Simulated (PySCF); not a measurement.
# ReO4−: NMR shieldings

What do calculations give for the NMR shieldings of ReO4− (`[O]=[Re-](=[O])(=[O])=[O]`)?

Computed with PySCF 2.14.0 and routines of our own; the level stands in each step. Atoms count from 0.

## 1. The starting structure

5 atoms, charge -1, multiplicity 1; geometry from: GFN2-xTB.

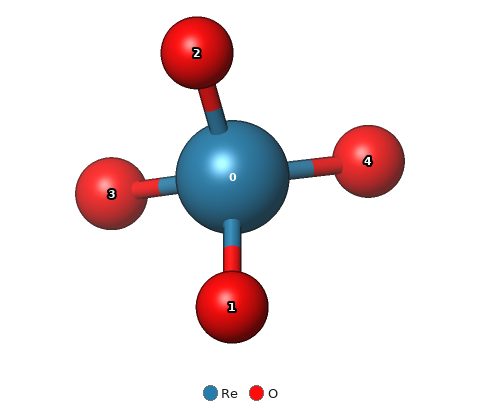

The starting geometry (rhenium blue, oxygen red); sticks join atoms by distance alone.

## 2. Optimising the geometry at PBE0-D3(BJ)/def2-SVP

The job: settings as JSON, then the geometry in Å.

```
{"job": {"xc": "PBE0", "basis": "def2-SVP", "d3": "d3bj", "grid": 1, "maxiter": 30, "shake": 0.03, "kind": "geom"}, "charge": -1, "multiplicity": 1}
Re     0.061200    -0.076620     0.012520
O     -0.006800    -0.031000     1.686250
O      1.531990     0.003100    -0.599840
O     -0.705460     1.392600    -0.555700
O     -0.806090    -1.398550    -0.605340
```

Started as:

```bash
> OMP_NUM_THREADS=1 python heavy_run.py task.json out
```

One launch serves the whole session: the jobs run in the order shown.

Output:

```text
step   0  E = -378.81608215  max force = 0.189049
step   1  E = -378.84349597  max force = 0.043266
step   2  E = -378.84771348  max force = 0.023658
step   3  E = -378.84806032  max force = 0.007128
step   4  E = -378.84813057  max force = 0.001052
step   5  E = -378.84813296  max force = 0.000400
optimisation converged
```

Run time: 21 s. Hardware: 1 thread of Intel Xeon Platinum 8559C, shared host; peak memory 0.35 GiB.

The steps of the relaxation:

```
step  energy from step 0 (eV)  largest force component (eV/Å)
   0                   0.0000                          9.7213
   1                  -0.7460                          2.2248
   2                  -0.8607                          1.2165
   3                  -0.8702                          0.3665
   4                  -0.8721                          0.0541
   5                  -0.8721                          0.0206
```

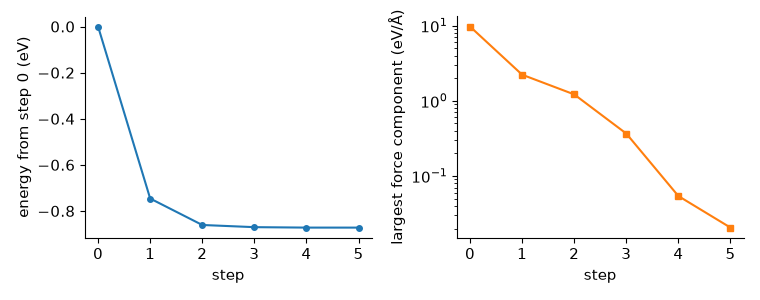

Energy and force, step by step.

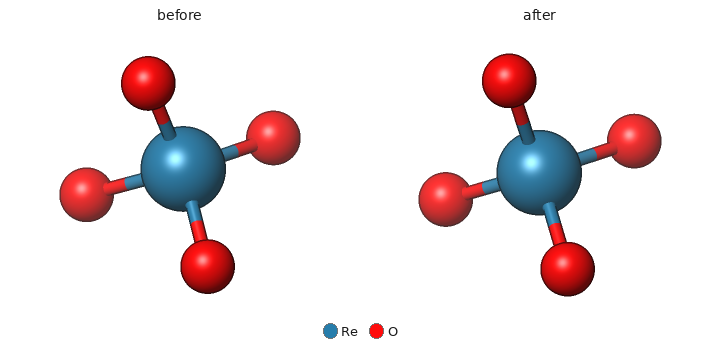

The geometry before (left) and after (right).

Distances of close pairs at the start and the end, largest changes first:

```
  bond  before (Å)  after (Å)  change (Å)
Re0–O2       1.595      1.729      +0.134
Re0–O1       1.676      1.729      +0.053
Re0–O4       1.697      1.729      +0.032
Re0–O3       1.752      1.729      -0.023
```

The next job starts from the end point, and lists it.

```
                         at the end point                value
  point group (found at 0.08 Å tolerance)                   Td
rotational constants (GHz, main isotopes)  3.964, 3.963, 3.960
```

## 3. NMR shieldings: KT2/pcJ-1 Re:dyall-v2z, spin–orbit

The job: settings as JSON, then the geometry in Å.

```
{"job": {"xc": "KT2", "basis": {"default": "pcJ-1", "Re": "dyall-v2z"}, "rel": "so", "kind": "hnmr"}, "charge": -1, "multiplicity": 1}
Re     0.014294    -0.022082    -0.012445
O      0.028768    -0.040382     1.716615
O      1.639952    -0.042083    -0.600802
O     -0.781764     1.409224    -0.567899
O     -0.826411    -1.415147    -0.597579
```

Level: KT2/pcJ-1 Re:dyall-v2z GIAO NMR shielding, X2C with spin-orbit coupling, screened-nuclear two-electron part, Gaussian nuclei, gas phase.

Output:

```text
spin-free SCF
coarse grid: 29656 points
cycle   1  E = -17032.3796562943  dE =  1.948e+00  |g| = 2.111e+01  |ddm| = 2.589e+00
cycle   2  E = -17013.1540522416  dE =  1.923e+01  |g| = 1.260e+01  |ddm| = 1.134e+01
cycle   3  E = -16807.9685482335  dE =  2.052e+02  |g| = 3.858e+01  |ddm| = 5.948e+01
cycle   4  E = -17027.4540803319  dE = -2.195e+02  |g| = 6.889e+00  |ddm| = 5.783e+01
cycle   5  E = -17026.6289228050  dE =  8.252e-01  |g| = 6.752e+00  |ddm| = 6.835e+00
cycle   6  E = -17034.8699393004  dE = -8.241e+00  |g| = 1.260e+00  |ddm| = 4.061e+00
cycle   7  E = -17034.9818249389  dE = -1.119e-01  |g| = 1.006e+00  |ddm| = 5.369e-01
cycle   8  E = -17035.0366282736  dE = -5.480e-02  |g| = 8.042e-01  |ddm| = 2.538e-01
cycle   9  E = -17035.0424398273  dE = -5.812e-03  |g| = 7.653e-01  |ddm| = 2.869e-01
cycle  10  E = -17035.0916538866  dE = -4.921e-02  |g| = 4.533e-01  |ddm| = 2.136e-01
cycle  11  E = -17035.1171991929  dE = -2.555e-02  |g| = 1.330e-01  |ddm| = 2.514e-01
cycle  12  E = -17035.1140859826  dE =  3.113e-03  |g| = 1.766e-01  |ddm| = 1.493e-01
cycle  13  E = -17035.1201036390  dE = -6.018e-03  |g| = 7.421e-03  |ddm| = 9.313e-02
cycle  14  E = -17035.1201136411  dE = -1.000e-05  |g| = 1.298e-03  |ddm| = 4.615e-03
cycle  15  E = -17035.1201133508  dE =  2.903e-07  |g| = 1.751e-03  |ddm| = 1.305e-03
final grid: 60424 points
cycle  16  E = -17035.0848630890  dE = -1.543e-02  |g| = 7.615e+00  |ddm| = 5.151e-03
cycle  17  E = -17035.0846453523  dE =  2.177e-04  |g| = 3.107e-01  |ddm| = 2.247e-02
cycle  18  E = -17035.0790419428  dE =  5.603e-03  |g| = 1.718e-01  |ddm| = 1.074e-01
cycle  19  E = -17035.0848798275  dE = -5.838e-03  |g| = 9.050e-03  |ddm| = 9.338e-02
cycle  20  E = -17035.0848659220  dE =  1.391e-05  |g| = 1.255e-02  |ddm| = 9.021e-03
cycle  21  E = -17035.0848959477  dE = -3.003e-05  |g| = 4.860e-04  |ddm| = 6.327e-03
cycle  22  E = -17035.0848959631  dE = -1.542e-08  |g| = 2.467e-04  |ddm| = 2.682e-04
cycle  23  E = -17035.0848959732  dE = -1.007e-08  |g| = 8.737e-05  |ddm| = 1.300e-04
cycle  24  E = -17035.0848959745  dE = -1.233e-09  |g| = 2.357e-05  |ddm| = 4.834e-05
converged SCF energy = -17035.0848959745
two-component SCF
cycle   1  E = -17027.1289776525  dE = -1.703e+04  |FDS-SDF| = 4.517e+02
cycle   2  E = -17048.2559379224  dE = -2.113e+01  |FDS-SDF| = 6.518e-01
cycle   3  E = -17048.2548976754  dE =  1.040e-03  |FDS-SDF| = 1.870e-01
cycle   4  E = -17048.2427680492  dE =  1.213e-02  |FDS-SDF| = 3.760e-01
cycle   5  E = -17048.2543980457  dE = -1.163e-02  |FDS-SDF| = 1.060e-01
cycle   6  E = -17048.2563269100  dE = -1.929e-03  |FDS-SDF| = 1.011e-02
cycle   7  E = -17048.2563409776  dE = -1.407e-05  |FDS-SDF| = 1.222e-03
cycle   8  E = -17048.2563411032  dE = -1.256e-07  |FDS-SDF| = 5.970e-04
cycle   9  E = -17048.2563411400  dE = -3.681e-08  |FDS-SDF| = 4.031e-04
cycle  10  E = -17048.2563411718  dE = -3.187e-08  |FDS-SDF| = 1.958e-05
cycle  11  E = -17048.2563411719  dE = -3.274e-11  |FDS-SDF| = 1.194e-06
converged, E = -17048.2563411719

Field gradients (au) and densities at the nuclei (bohr^-3)
atom        Vxx        Vyy        Vzz        centre      nuclear mean
  0 Re    -0.0051    -0.0157     0.0208    1580670.527    1464142.199
  1 O     -0.1036    -0.1049     0.2086        321.111        321.101
  2 O     -0.1044    -0.1048     0.2091        321.112        321.101
  3 O     -0.1030    -0.1052     0.2083        321.112        321.101
  4 O     -0.1030    -0.1045     0.2075        321.111        321.101
without picture change
  0 Re                           0.0249                   4053594.340

Core orbital energies (eV)
atom   shell        mean    spread
  0 Re 1s       -71521.700   0.000
  0 Re 2s       -12404.245   0.000
  0 Re 3s        -2872.512   0.000
  0 Re 4s         -598.584   0.000
  0 Re 5s          -81.909   0.000
  0 Re 2p1/2    -11859.702   0.000
  0 Re 2p3/2    -10425.651   0.000
  0 Re 3p1/2     -2631.648   0.000
  0 Re 3p3/2     -2319.223   0.000
  0 Re 4p1/2      -498.187   0.000
  0 Re 4p3/2      -425.423   0.000
  0 Re 5p1/2       -51.758   0.000
  0 Re 5p3/2       -40.977   0.001
  0 Re 3d3/2     -1919.484   0.000
  0 Re 3d5/2     -1851.850   0.001
  0 Re 4d3/2      -261.620   0.000
  0 Re 4d5/2      -248.070   0.004
  0 Re 4f5/2       -41.465   0.005
  0 Re 4f7/2       -38.974   0.010

vertical triplet (scalar unrestricted SCF): 4.605 eV

Shielding tensors (ppm)
atom      isotropic    diamagn.    paramagn.     s11        s22        s33       span
  0 Re     3477.17     7901.18    -4424.01    3471.00    3478.52    3482.01      11.01
  1 O      -245.91      410.94     -656.85    -292.26    -291.25    -154.22     138.05
  2 O      -245.72      410.92     -656.64    -291.66    -291.21    -154.30     137.36
  3 O      -246.04      410.95     -656.98    -292.49    -291.40    -154.21     138.28
  4 O      -245.97      410.93     -656.90    -292.27    -291.50    -154.14     138.13
```

Run time: 74 s. Hardware: 1 thread of Intel Xeon Platinum 8559C, shared host; peak memory 1.2 GiB.

From this job:

```
                       quantity        value
energy from spin-orbit coupling  -13.1714 Eh
```

Orbitals, density, ELF and potential are computed afterwards from the orbital file.

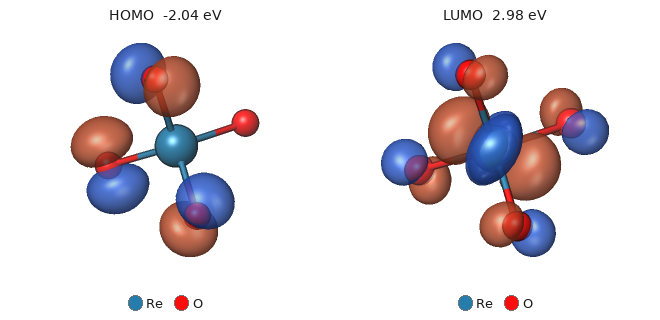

Frontier orbitals at KT2/dyall-v2z+pcJ-1; each surface holds 70 % of the orbital's density, blue and red mark the sign.

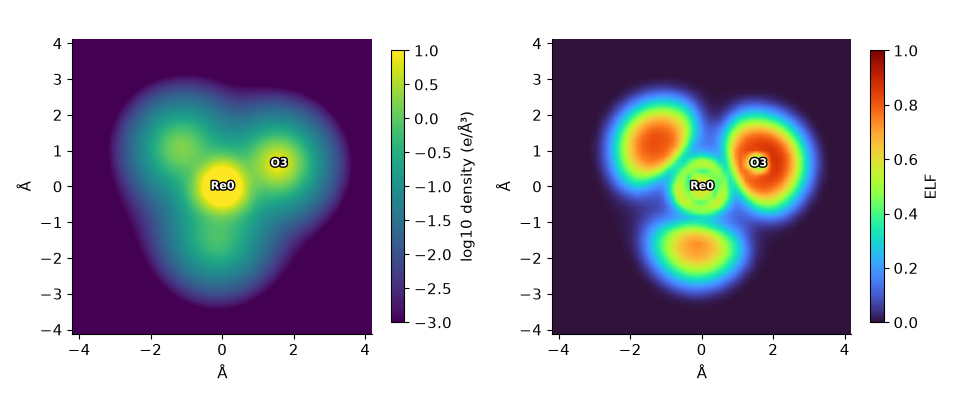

Density (left) and ELF (right) in a plane through or near 2 of the atoms.

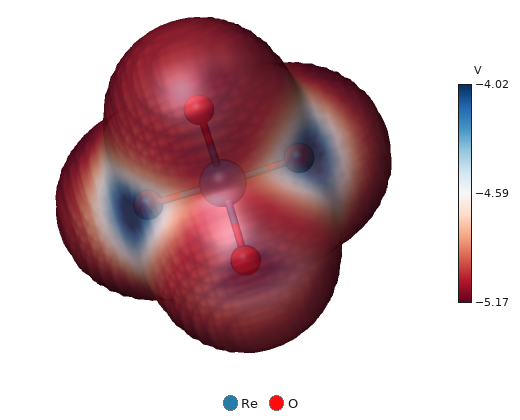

The potential that a unit positive charge feels on the 0.002 e/bohr³ surface, from -5.17 V near O2 to -4.02 V near Re0.

## 4. NMR shieldings: B3LYP/pcJ-1 Re:dyall-v2z, spin–orbit

The job: settings as JSON, then the geometry in Å.

```
{"job": {"xc": "B3LYP", "basis": {"default": "pcJ-1", "Re": "dyall-v2z"}, "rel": "so", "kind": "hnmr"}, "charge": -1, "multiplicity": 1}
Re     0.014294    -0.022082    -0.012445
O      0.028768    -0.040382     1.716615
O      1.639952    -0.042083    -0.600802
O     -0.781764     1.409224    -0.567899
O     -0.826411    -1.415147    -0.597579
```

With the program's defaults for keys left out, this is: B3LYP/pcJ-1 Re:dyall-v2z GIAO NMR shielding, X2C with spin-orbit coupling, screened-nuclear two-electron part, Gaussian nuclei, gas phase.

Output:

```text
spin-free SCF
coarse grid: 29656 points
cycle   1  E = -16992.9087807427  dE =  1.443e+00  |g| = 4.136e+00  |ddm| = 2.576e+00
cycle   2  E = -16976.8409243464  dE =  1.607e+01  |g| = 1.257e+01  |ddm| = 1.005e+01
cycle   3  E = -16994.5571012695  dE = -1.772e+01  |g| = 2.466e+00  |ddm| = 7.817e+00
cycle   4  E = -16995.4374784783  dE = -8.804e-01  |g| = 5.962e-01  |ddm| = 1.144e+00
cycle   5  E = -16995.4162773034  dE =  2.120e-02  |g| = 4.692e-01  |ddm| = 2.956e-01
cycle   6  E = -16995.4497373439  dE = -3.346e-02  |g| = 1.089e-01  |ddm| = 2.379e-01
cycle   7  E = -16995.4505285463  dE = -7.912e-04  |g| = 7.970e-02  |ddm| = 8.513e-02
cycle   8  E = -16995.4517015179  dE = -1.173e-03  |g| = 4.325e-03  |ddm| = 4.116e-02
cycle   9  E = -16995.4517047299  dE = -3.212e-06  |g| = 1.610e-03  |ddm| = 2.920e-03
final grid: 60424 points
cycle  10  E = -16995.4499345418  dE = -1.952e-04  |g| = 8.118e-03  |ddm| = 3.455e-03
cycle  11  E = -16995.4498919458  dE =  4.260e-05  |g| = 1.890e-02  |ddm| = 1.048e-02
cycle  12  E = -16995.4499381170  dE = -4.617e-05  |g| = 3.043e-03  |ddm| = 9.084e-03
cycle  13  E = -16995.4499389904  dE = -8.734e-07  |g| = 8.169e-04  |ddm| = 8.198e-04
cycle  14  E = -16995.4499390845  dE = -9.406e-08  |g| = 2.757e-04  |ddm| = 4.400e-04
cycle  15  E = -16995.4499390985  dE = -1.406e-08  |g| = 1.162e-05  |ddm| = 1.365e-04
cycle  16  E = -16995.4499390985  dE = -1.455e-11  |g| = 1.197e-06  |ddm| = 7.566e-06
converged SCF energy = -16995.4499390985
two-component SCF
cycle   1  E = -16987.5111492933  dE = -1.699e+04  |FDS-SDF| = 4.510e+02
cycle   2  E = -17008.5963960718  dE = -2.109e+01  |FDS-SDF| = 1.204e+00
cycle   3  E = -17008.5991215396  dE = -2.725e-03  |FDS-SDF| = 1.288e-01
cycle   4  E = -17008.5982600479  dE =  8.615e-04  |FDS-SDF| = 1.776e-01
cycle   5  E = -17008.5993783051  dE = -1.118e-03  |FDS-SDF| = 3.798e-02
cycle   6  E = -17008.5995381658  dE = -1.599e-04  |FDS-SDF| = 1.309e-02
cycle   7  E = -17008.5995682441  dE = -3.008e-05  |FDS-SDF| = 1.295e-03
cycle   8  E = -17008.5995696389  dE = -1.395e-06  |FDS-SDF| = 5.520e-04
cycle   9  E = -17008.5995697219  dE = -8.300e-08  |FDS-SDF| = 1.314e-04
cycle  10  E = -17008.5995697294  dE = -7.549e-09  |FDS-SDF| = 6.808e-05
converged, E = -17008.5995697294

Field gradients (au) and densities at the nuclei (bohr^-3)
atom        Vxx        Vyy        Vzz        centre      nuclear mean
  0 Re    -0.0057    -0.0166     0.0223    1549795.862    1433857.387
  1 O     -0.1061    -0.1073     0.2134        311.658        311.648
  2 O     -0.1067    -0.1071     0.2139        311.659        311.648
  3 O     -0.1056    -0.1076     0.2131        311.658        311.648
  4 O     -0.1055    -0.1069     0.2124        311.658        311.648
without picture change
  0 Re                           0.0267                   3980172.095

Core orbital energies (eV)
atom   shell        mean    spread
  0 Re 1s       -71525.054   0.000
  0 Re 2s       -12425.975   0.000
  0 Re 3s        -2887.872   0.000
  0 Re 4s         -607.230   0.000
  0 Re 5s          -85.928   0.000
  0 Re 2p1/2    -11885.896   0.000
  0 Re 2p3/2    -10450.687   0.000
  0 Re 3p1/2     -2647.128   0.000
  0 Re 3p3/2     -2333.859   0.000
  0 Re 4p1/2      -506.517   0.000
  0 Re 4p3/2      -433.092   0.000
  0 Re 5p1/2       -54.936   0.000
  0 Re 5p3/2       -43.880   0.001
  0 Re 3d3/2     -1930.454   0.000
  0 Re 3d5/2     -1862.697   0.001
  0 Re 4d3/2      -267.644   0.000
  0 Re 4d5/2      -253.931   0.003
  0 Re 4f5/2       -44.457   0.006
  0 Re 4f7/2       -41.926   0.011

Shielding tensors (ppm)
atom      isotropic    diamagn.    paramagn.     s11        s22        s33       span
  0 Re     3335.73     7890.89    -4555.16    3329.04    3337.21    3340.94      11.90
  1 O      -308.86      407.98     -716.84    -371.23    -370.10    -185.24     185.98
  2 O      -308.68      407.96     -716.64    -370.63    -370.12    -185.28     185.35
  3 O      -308.97      407.99     -716.96    -371.45    -370.22    -185.25     186.20
  4 O      -308.91      407.97     -716.88    -371.21    -370.33    -185.18     186.03
```

Run time: 3.4 min. Hardware: 1 thread of Intel Xeon Platinum 8559C, shared host; peak memory 1.7 GiB.

From this job:

```
                       quantity        value
energy from spin-orbit coupling  -13.1496 Eh
```

## 5. NMR shieldings: BHandHLYP/pcJ-1 Re:dyall-v2z, spin–orbit

The job: settings as JSON, then the geometry in Å.

```
{"job": {"xc": "BHandHLYP", "basis": {"default": "pcJ-1", "Re": "dyall-v2z"}, "rel": "so", "kind": "hnmr"}, "charge": -1, "multiplicity": 1}
Re     0.014294    -0.022082    -0.012445
O      0.028768    -0.040382     1.716615
O      1.639952    -0.042083    -0.600802
O     -0.781764     1.409224    -0.567899
O     -0.826411    -1.415147    -0.597579
```

With the program's defaults for keys left out, this is: BHandHLYP/pcJ-1 Re:dyall-v2z GIAO NMR shielding, X2C with spin-orbit coupling, screened-nuclear two-electron part, Gaussian nuclei, gas phase.

Output:

```text
spin-free SCF
coarse grid: 29656 points
cycle   1  E = -16992.5407436068  dE =  6.697e-01  |g| = 3.710e+00  |ddm| = 2.571e+00
cycle   2  E = -16982.8134707736  dE =  9.727e+00  |g| = 1.015e+01  |ddm| = 7.236e+00
cycle   3  E = -16994.3573205407  dE = -1.154e+01  |g| = 1.085e+00  |ddm| = 5.218e+00
cycle   4  E = -16994.5292854891  dE = -1.720e-01  |g| = 3.766e-01  |ddm| = 5.735e-01
cycle   5  E = -16994.5371889372  dE = -7.903e-03  |g| = 1.200e-01  |ddm| = 1.525e-01
cycle   6  E = -16994.5395663417  dE = -2.377e-03  |g| = 2.046e-02  |ddm| = 6.818e-02
cycle   7  E = -16994.5396199876  dE = -5.365e-05  |g| = 7.956e-03  |ddm| = 1.402e-02
cycle   8  E = -16994.5396277233  dE = -7.736e-06  |g| = 3.999e-03  |ddm| = 4.596e-03
cycle   9  E = -16994.5396298697  dE = -2.146e-06  |g| = 1.120e-03  |ddm| = 1.812e-03
final grid: 60424 points
cycle  10  E = -16994.5385320550  dE = -8.914e-05  |g| = 3.787e-03  |ddm| = 1.943e-03
cycle  11  E = -16994.5385277897  dE =  4.265e-06  |g| = 6.822e-03  |ddm| = 4.032e-03
cycle  12  E = -16994.5385329514  dE = -5.162e-06  |g| = 9.806e-04  |ddm| = 3.145e-03
cycle  13  E = -16994.5385330197  dE = -6.827e-08  |g| = 2.439e-04  |ddm| = 2.191e-04
cycle  14  E = -16994.5385330290  dE = -9.353e-09  |g| = 1.060e-05  |ddm| = 1.225e-04
converged SCF energy = -16994.5385330290
two-component SCF
cycle   1  E = -16986.6049021490  dE = -1.699e+04  |FDS-SDF| = 4.507e+02
cycle   2  E = -17007.6512835748  dE = -2.105e+01  |FDS-SDF| = 2.700e+00
cycle   3  E = -17007.6645467904  dE = -1.326e-02  |FDS-SDF| = 1.081e-01
cycle   4  E = -17007.6650147524  dE = -4.680e-04  |FDS-SDF| = 9.389e-02
cycle   5  E = -17007.6653046111  dE = -2.899e-04  |FDS-SDF| = 2.094e-02
cycle   6  E = -17007.6654269920  dE = -1.224e-04  |FDS-SDF| = 9.807e-03
cycle   7  E = -17007.6654782320  dE = -5.124e-05  |FDS-SDF| = 6.038e-03
cycle   8  E = -17007.6655038289  dE = -2.560e-05  |FDS-SDF| = 1.558e-03
cycle   9  E = -17007.6655061023  dE = -2.273e-06  |FDS-SDF| = 5.758e-04
cycle  10  E = -17007.6655065151  dE = -4.129e-07  |FDS-SDF| = 2.846e-04
cycle  11  E = -17007.6655066020  dE = -8.685e-08  |FDS-SDF| = 1.100e-04
cycle  12  E = -17007.6655066171  dE = -1.513e-08  |FDS-SDF| = 5.140e-05
converged, E = -17007.6655066171

Field gradients (au) and densities at the nuclei (bohr^-3)
atom        Vxx        Vyy        Vzz        centre      nuclear mean
  0 Re    -0.0062    -0.0174     0.0236    1547794.497    1431904.900
  1 O     -0.1196    -0.1210     0.2406        311.326        311.315
  2 O     -0.1202    -0.1208     0.2410        311.326        311.316
  3 O     -0.1192    -0.1212     0.2404        311.326        311.315
  4 O     -0.1191    -0.1204     0.2396        311.326        311.315
without picture change
  0 Re                           0.0283                   3975168.171

Core orbital energies (eV)
atom   shell        mean    spread
  0 Re 1s       -71724.685   0.000
  0 Re 2s       -12504.774   0.000
  0 Re 3s        -2926.364   0.000
  0 Re 4s         -626.686   0.000
  0 Re 5s          -92.163   0.000
  0 Re 2p1/2    -11955.769   0.000
  0 Re 2p3/2    -10515.723   0.000
  0 Re 3p1/2     -2681.452   0.000
  0 Re 3p3/2     -2365.695   0.000
  0 Re 4p1/2      -523.799   0.000
  0 Re 4p3/2      -449.555   0.000
  0 Re 5p1/2       -59.610   0.000
  0 Re 5p3/2       -48.286   0.001
  0 Re 3d3/2     -1956.419   0.000
  0 Re 3d5/2     -1888.160   0.002
  0 Re 4d3/2      -280.325   0.000
  0 Re 4d5/2      -266.341   0.001
  0 Re 4f5/2       -50.826   0.007
  0 Re 4f7/2       -48.205   0.010

Shielding tensors (ppm)
atom      isotropic    diamagn.    paramagn.     s11        s22        s33       span
  0 Re     3420.23     7889.08    -4468.85    3413.04    3421.78    3425.87      12.83
  1 O      -358.05      406.96     -765.01    -448.15    -446.91    -179.09     269.06
  2 O      -357.91      406.93     -764.84    -447.60    -447.02    -179.12     268.47
  3 O      -358.15      406.96     -765.11    -448.36    -446.99    -179.10     269.26
  4 O      -358.06      406.94     -765.00    -448.06    -447.10    -179.03     269.04
```

Wall time 4.1 min (1 thread of Intel Xeon Platinum 8559C, shared host); peak memory 1.6 GiB.

From this job:

```
                       quantity        value
energy from spin-orbit coupling  -13.1270 Eh
```

## 6. Shieldings side by side

```
                                             run     Re0      O2      O1      O3      O4     time
      step 3, KT2/pcJ-1 Re:dyall-v2z, spin–orbit  3477.2  -245.7  -245.9  -246.0  -246.0     74 s
    step 4, B3LYP/pcJ-1 Re:dyall-v2z, spin–orbit  3335.7  -308.7  -308.9  -309.0  -308.9  3.4 min
step 5, BHandHLYP/pcJ-1 Re:dyall-v2z, spin–orbit  3420.2  -357.9  -358.1  -358.1  -358.1  4.1 min
```

## 7. Results

| quantity | value |
| --- | --- |
| point group | Td |
| rotational constants (main isotopes) | 3.96, 3.96, 3.96 GHz |
| energy from spin-orbit coupling (step 3, KT2/pcJ-1 Re:dyall-v2z, spin–orbit) | -13.1714 Eh |
| shieldings (step 3, KT2/pcJ-1 Re:dyall-v2z, spin–orbit) | Re0 3477.2, O1 -245.9, O2 -245.7, O3 -246.0, O4 -246.0 ppm |
| energy from spin-orbit coupling (step 4, B3LYP/pcJ-1 Re:dyall-v2z, spin–orbit) | -13.1496 Eh |
| shieldings (step 4, B3LYP/pcJ-1 Re:dyall-v2z, spin–orbit) | Re0 3335.7, O1 -308.9, O2 -308.7, O3 -309.0, O4 -308.9 ppm |
| energy from spin-orbit coupling (step 5, BHandHLYP/pcJ-1 Re:dyall-v2z, spin–orbit) | -13.1270 Eh |
| shieldings (step 5, BHandHLYP/pcJ-1 Re:dyall-v2z, spin–orbit) | Re0 3420.2, O1 -358.1, O2 -357.9, O3 -358.1, O4 -358.1 ppm |

In words: The start was shaken at random, so part of the energy gained undoes that. Relaxing lowered the energy by 0.872 eV in 5 steps; the bonded pair that moved most is Re0–O2, from 1.595 to 1.729 Å. Re0 moves most between the runs, by 141 ppm; the labels say what changes from run to run.
